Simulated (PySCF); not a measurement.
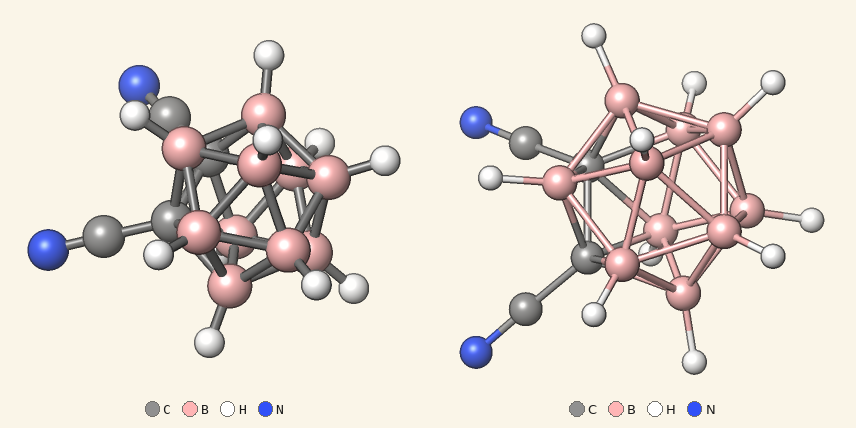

Two views of one molecule.

The geometry was computed by an optimisation with GFN2-xTB. No frequency run is at hand to confirm it as a minimum.

Q: Count the atoms of each element.

A: C₄H₁₀B₁₀N₂, 26 atoms: 4 carbon, 10 hydrogen, 10 boron and 2 nitrogen.

Q: Give the symmetry (Schoenflies symbol).

A: C2v.

Q: How many bonds of each kind are drawn?

A: 21 B–B, 10 B–H, 8 C–B, 3 C–C, 2 C–N. Sticks follow a distance rule.

Time and hardware: the calculation behind this (26 atoms in its input) took 3.1 min on one thread of Arm Neoverse V1, with a peak memory of 0.68 GiB. The host was shared, so the time is rough.
